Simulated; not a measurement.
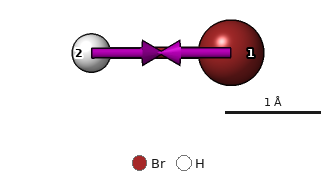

This is a relaxation of HBr. The starting structure is drawn; purple arrows show the displacements, 30 times their true length. The two geometries are superimposed by the best rigid fit.

Style: ball-and-stick. Shown face on.

It is one of the separated products of a reaction.

Method: RKS PBE0-D4/def2-TZVP.

Input
```yaml
crystal:
  periodic: [false, false, false]
  atoms:
    - {symbol: Br, position_ang: [1.204133, -1.929570, 0.345228]}
    - {symbol: H, position_ang: [1.374593, -0.520812, 0.738397]}
basis:
  gaussian: {orbitals: def2-TZVP}
hamiltonian: {xc: pbe0, dispersion: d4}
relax: {f_tol: 0.005, max_steps: 200}
```

Launched with:
```bash
dft run in.yaml --threads 8 --pin off --events-out ev --progress --plain --max-ram 19148MiB
```

### Describe the change and its energy.

Over 3 geometry steps the energy falls by 0.74 kcal/mol. Largest force component: 1.1 eV/Å at the start, under 0.0001 eV/Å at the end. The largest moves after the best rigid fit, 0.026 Å, are those of Br1 and H2. Largest moves by element: H 0.026 Å, Br 0.026 Å. Near-neighbour distances that change, for instance: Br1–H2 1.472 → 1.421 Å. The run took 0.8 s on 8 threads of Intel Xeon Platinum 8488C, on a shared host.
